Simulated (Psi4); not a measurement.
## P2 (charge +1): energy and gradient calculation

System: P2 (diphosphorus), charge +1, multiplicity 2.
Method: HF/3-21G, UHF (Psi4 1.11).

The geometry is that of the parent species in another charge or spin state.

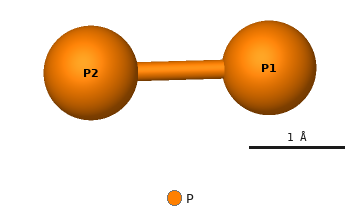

Fig. 1: The structure as given in the input (ball-and-stick view, seen at a tilt; atoms are numbered from 1 in the order of the input).

### Input (job.py)
```python
import psi4

psi4.set_memory(1600000000)
psi4.set_num_threads(1)
psi4.core.set_output_file('p2.out', False)

with open('p2.xyz') as f:
    atoms = ''.join(f.readlines()[2:])
geom = psi4.geometry('1 2\n' + atoms + 'symmetry c1\nno_reorient\nno_com')

psi4.set_options({
    'basis': '3-21G',
    'reference': 'uhf',
    'puream': True,
    'e_convergence': 1e-09,
    'd_convergence': 1e-08,
    'scf_type': 'pk',
    'maxiter': 100,
})

e, wfn = psi4.gradient('scf', molecule=geom, return_wfn=True)
psi4.oeprop(wfn, 'QUADRUPOLE', 'LOWDIN_CHARGES', 'MAYER_INDICES', title='SCF')
print('gradient / Eh bohr^-1')
print(e.np.round(6))
print(f'energy = {wfn.energy():.10f} Eh')
```

### File p2.xyz
```
2
P2
P      0.000000     0.000000     0.000000
P      0.000000     0.000000     1.893400
```

Launched with:
```bash
python job.py
```

### The program's output
```
gradient() will perform analytic gradient computation.

   => Loading Basis Set <=

    Name: 3-21G
    Role: ORBITAL
    Keyword: BASIS

         ---------------------------------------------------------
                                   SCF
                              UHF Reference
                        1 Threads,   1525 MiB Core
         ---------------------------------------------------------

  ==> Geometry <==

    Molecular point group: c1
    Full point group: C_inf_v

    Geometry (in Angstrom), charge = 1, multiplicity = 2:

       Center              X                  Y                   Z               Mass
    ------------   -----------------  -----------------  -----------------  -----------------
         P            0.000000000000     0.000000000000     0.000000000000    30.973761998420
         P            0.000000000000     0.000000000000     1.893400000000    30.973761998420

  Running in c1 symmetry.

  Rotational constants: A = ************  B =      0.15182  C =      0.15182 [cm^-1]
  Rotational constants: A = ************  B =   4551.33179  C =   4551.33179 [MHz]
  Nuclear repulsion =   62.884162036944126

  Charge       = 1
  Multiplicity = 2
  Electrons    = 29
  Nalpha       = 15
  Nbeta        = 14

  ==> Algorithm <==

  SCF Algorithm Type is PK.
  DIIS enabled.
  MOM disabled.
  Fractional occupation disabled.
  Guess Type is SAD.
  Energy threshold   = 1.00e-09
  Density threshold  = 1.00e-08
  Integral threshold = 1.00e-12

  ==> Primary Basis <==

  Basis Set: 3-21G
    Blend: 3-21G
    Number of shells: 14
    Number of basis functions: 26
    Number of Cartesian functions: 26
    Spherical Harmonics?: true
    Max angular momentum: 1

  ==> Integral Setup <==

  Using in-core PK algorithm.
   Calculation information:
      Number of atoms:                   2
      Number of AO shells:              14
      Number of primitives:             30
      Number of atomic orbitals:        26
      Number of basis functions:        26

      Integral cutoff                 1.00e-12
      Number of threads:                 1

  Performing in-core PK
  Using 123552 doubles for integral storage.
  We computed 5040 shell quartets total.
  Whereas there are 5565 unique shell quartets.

  ==> DiskJK: Disk-Based J/K Matrices <==

    J tasked:                  Yes
    K tasked:                  Yes
    wK tasked:                  No
    Memory [MiB]:             1144
    Schwarz Cutoff:          1E-12

  Minimum eigenvalue in the overlap matrix is 2.2169864006E-02.
  Reciprocal condition number of the overlap matrix is 6.9675043574E-03.
    Using symmetric orthogonalization.

  ==> Pre-Iterations <==

  SCF Guess: Superposition of Atomic Densities via on-the-fly atomic UHF (no occupation information).

   -------------------------
    Irrep   Nso     Nmo
   -------------------------
     A         26      26
   -------------------------
    Total      26      26
   -------------------------

  ==> Iterations <==

                        Total Energy        Delta E     RMS |[F,P]|

   @UHF iter SAD:  -677.47067667272245   -6.77471e+02   0.00000e+00
   @UHF iter   1:  -677.56775952808175   -9.70829e-02   6.33700e-03 ADIIS/DIIS
   @UHF iter   2:  -677.59780021964991   -3.00407e-02   1.73225e-03 ADIIS/DIIS
   @UHF iter   3:  -677.60035384424384   -2.55362e-03   4.94725e-04 ADIIS/DIIS
   @UHF iter   4:  -677.60061724966044   -2.63405e-04   6.27931e-05 DIIS
   @UHF iter   5:  -677.60062136749661   -4.11784e-06   8.80127e-06 DIIS
   @UHF iter   6:  -677.60062145523580   -8.77392e-08   2.11928e-06 DIIS
   @UHF iter   7:  -677.60062146091468   -5.67888e-09   2.81755e-07 DIIS
   @UHF iter   8:  -677.60062146099631   -8.16271e-11   4.50478e-08 DIIS
   @UHF iter   9:  -677.60062146099813   -1.81899e-12   5.12637e-09 DIIS
  Energy and wave function converged.

  ==> Post-Iterations <==

   @Spin Contamination Metric:   2.614889394E-02
   @S^2 Expected:                7.500000000E-01
   @S^2 Observed:                7.761488939E-01
   @S   Expected:                5.000000000E-01
   @S   Observed:                5.000000000E-01

    Orbital Energies [Eh]
    ---------------------

    Alpha Occupied:

       1A    -79.746226     2A    -79.745541     3A     -7.815473
       4A     -7.814096     5A     -5.709671     6A     -5.707476
       7A     -5.691915     8A     -5.691915     9A     -5.691788
      10A     -5.691788    11A     -1.250192    12A     -0.929234
      13A     -0.738947    14A     -0.655856    15A     -0.655856

    Alpha Virtual:

      16A     -0.256463    17A     -0.256463    18A     -0.053615
      19A      0.222858    20A      0.292507    21A      0.353217
      22A      0.353217    23A      0.361509    24A      0.419167
      25A      0.419167    26A      0.532418

    Beta Occupied:

       1A    -79.741381     2A    -79.740688     3A     -7.810237
       4A     -7.808584     5A     -5.689232     6A     -5.689232
       7A     -5.689043     8A     -5.689043     9A     -5.685385
      10A     -5.683216    11A     -1.208177    12A     -0.817124
      13A     -0.642758    14A     -0.642758

    Beta Virtual:

      15A     -0.347809    16A     -0.239473    17A     -0.239473
      18A     -0.002771    19A      0.231102    20A      0.341449
      21A      0.359771    22A      0.359771    23A      0.417657
      24A      0.423826    25A      0.423826    26A      0.548593

    Final Occupation by Irrep:
              A
    DOCC [    14 ]
    SOCC [     1 ]
    NA   [    15 ]
    NB   [    14 ]

  @UHF Final Energy:  -677.60062146099813

   => Energetics <=

    Nuclear Repulsion Energy =             62.8841620369441259
    One-Electron Energy =               -1054.8967342067628579
    Two-Electron Energy =                 314.4119507088206547
    Total Energy =                       -677.6006214609981271

  UHF NO Occupations:
  HONO-2 :   13  A 1.9998290
  HONO-1 :   14  A 1.9871176
  HONO-0 :   15  A 1.0000000
  LUNO+0 :   16  A 0.0128824
  LUNO+1 :   17  A 0.0001710
  LUNO+2 :   18  A 0.0000513
  LUNO+3 :   19  A 0.0000513

Computation Completed

Properties will be evaluated at   0.000000,   0.000000,   0.000000 [a0]

Properties computed using the SCF density matrix

 Multipole Moments:

 ------------------------------------------------------------------------------------
     Multipole            Electronic (a.u.)      Nuclear  (a.u.)        Total (a.u.)
 ------------------------------------------------------------------------------------

 L = 1.  Multiply by 2.5417464519 to convert [e a0] to [Debye]
 Dipole X            :         -0.0000000            0.0000000           -0.0000000
 Dipole Y            :         -0.0000000            0.0000000           -0.0000000
 Dipole Z            :        -51.8811080           53.6701117            1.7890037
 Magnitude           :                                                    1.7890037

 ------------------------------------------------------------------------------------

	total time  =          0 seconds =       0.00 minutes

         ------------------------------------------------------------
                                   SCF GRAD
         ------------------------------------------------------------

  ==> Geometry <==

    Molecular point group: c1
    Full point group: C_inf_v

    Geometry (in Angstrom), charge = 1, multiplicity = 2:

       Center              X                  Y                   Z               Mass
    ------------   -----------------  -----------------  -----------------  -----------------
         P            0.000000000000     0.000000000000     0.000000000000    30.973761998420
         P            0.000000000000     0.000000000000     1.893400000000    30.973761998420

  Nuclear repulsion =   62.884162036944126

  ==> Basis Set <==

  Basis Set: 3-21G
    Blend: 3-21G
    Number of shells: 14
    Number of basis functions: 26
    Number of Cartesian functions: 26
    Spherical Harmonics?: true
    Max angular momentum: 1

  ==> DirectJKGrad: Integral-Direct SCF Gradients <==

    Gradient:                    1
    J tasked:                  Yes
    K tasked:                  Yes
    wK tasked:                  No
    Integrals threads:           1
    Schwarz Cutoff:          1E-12

  -Total Gradient:
     Atom            X                  Y                   Z
    ------   -----------------  -----------------  -----------------
       1        0.000000000000     0.000000000000     0.038317875010
       2       -0.000000000000    -0.000000000000    -0.038317875013

	total time  =          0 seconds =       0.00 minutes

Properties will be evaluated at   0.000000,   0.000000,   0.000000 [a0]

Properties computed using the SCF density matrix

 Multipole Moments:

 ------------------------------------------------------------------------------------
     Multipole            Electronic (a.u.)      Nuclear  (a.u.)        Total (a.u.)
 ------------------------------------------------------------------------------------

 L = 1.  Multiply by 2.5417464519 to convert [e a0] to [Debye]
 Dipole X            :         -0.0000000            0.0000000           -0.0000000
 Dipole Y            :         -0.0000000            0.0000000           -0.0000000
 Dipole Z            :        -51.8811080           53.6701117            1.7890037
 Magnitude           :                                                    1.7890037

 L = 2.  Multiply by 1.3450342976 to convert [e a0^2] to [Debye ang]
 Quadrupole XX       :        -17.6072365            0.0000000          -17.6072365
 Quadrupole XY       :         -0.0000000            0.0000000           -0.0000000
 Quadrupole XZ       :         -0.0000000            0.0000000           -0.0000000
 Quadrupole YY       :        -17.6072365            0.0000000          -17.6072365
 Quadrupole YZ       :         -0.0000000            0.0000000           -0.0000000
 Quadrupole ZZ       :       -199.8879809          192.0320592           -7.8559217
 Traceless XX        :         60.7602481          -64.0106864           -3.2504383
 Traceless YY        :         60.7602481          -64.0106864           -3.2504383
 Traceless ZZ        :       -121.5204963          128.0213728            6.5008766

 ------------------------------------------------------------------------------------
  Lowdin Charges: (a.u.)
   Center  Symbol    Alpha    Beta     Spin     Total
       1     P     7.50000  7.00000  0.50000  0.50000
       2     P     7.50000  7.00000  0.50000  0.50000

  Total alpha = 15.00000, Total beta = 14.00000, Total charge =  1.00000

  Mayer Bond Indices:

  Total Bond Index:
  Irrep: 1 Size: 2 x 2

                 1                   2

    1     0.00000000000000     2.58703000789329
    2     2.58703000789329     0.00000000000000

  Alpha Contribution:
  Irrep: 1 Size: 2 x 2

                 1                   2

    1     0.00000000000000     1.44487828573377
    2     1.44487828573377     0.00000000000000

  Beta Contribution:
  Irrep: 1 Size: 2 x 2

                 1                   2

    1     0.00000000000000     1.14215172215952
    2     1.14215172215952     0.00000000000000

  Atomic Valences:

 #  #
 Irrep: 1
      1:    2.587030007893288
      2:    2.587030007893288
```

### Standard output
```
gradient / Eh bohr^-1
[[ 0.        0.        0.038318]
 [-0.       -0.       -0.038318]]
energy = -677.6006214610 Eh
```

### Summary

```json
{"quantity": "outcome", "value": "converged"}
{"quantity": "total energy", "value": "−677.600621 hartree"}
{"quantity": "basis functions", "value": "26"}
{"quantity": "largest force", "value": "1.970 eV/Å"}
{"quantity": "⟨S²⟩", "value": "0.776"}
{"quantity": "hardware", "value": "1 thread of Intel Xeon @ 2.80GHz (Skylake/Cascade Lake), 24 GiB of memory available, shared host"}
{"quantity": "wall time", "value": "1.8 s"}
{"quantity": "peak memory", "value": "0.18 GiB"}
```
